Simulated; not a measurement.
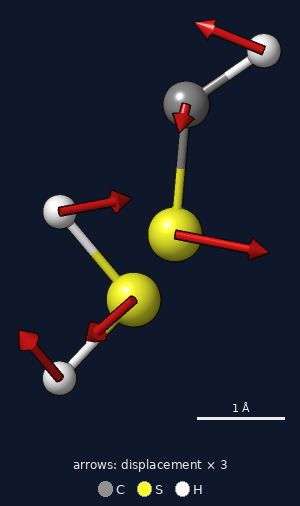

A relaxation of CH₃S₂ (multiplicity 2). The starting structure is drawn; red arrows show the displacements, magnified 3 times. The two geometries are superimposed by the best rigid fit.

Style: ball-and-stick. Shown from a free direction.

Method: UKS PBE0-D4/def2-TZVP. Settings: force threshold 0.005 eV/Å; at most 200 steps.

Describe the change and its energy.

Answer. The energy falls by 0.053 eV in 23 accepted moves (28 points after the start). Largest force component: 1.1 eV/Å at the start, 0.0029 eV/Å at the end. The line search rejected the trial steps at points 2, 14, 15, 18, 27 of the run, counted from 0. The forces were under the threshold at step 5 (counted from 0), but the run went on from there. An S atom moves most after the best rigid fit: 0.38 Å. Largest moves by element: S 0.38 Å, H 0.31 Å, C 0.12 Å. Some distances before and after: C–S 1.579 → 1.552 Å, C–H 1.112 → 1.090 Å, H–S 1.361 → 1.341 Å. Bond angles that change, for instance: S–C–H 130.7° → 133.0°.

Limits of the set-up: the start holds two separate molecules, 3.3 Å apart at their closest, whose relative position is a soft coordinate.

Cost: the PBE0-D4/def2-TZVP run behind this (6 atoms in its input) took 92 s of wall time on 2 threads of Arm Neoverse V1. The command was `dft run in.yaml --threads 2 --pin off --events-out ev --progress --plain --max-ram 4352MiB`. The host was shared with other jobs. The program was a development build.
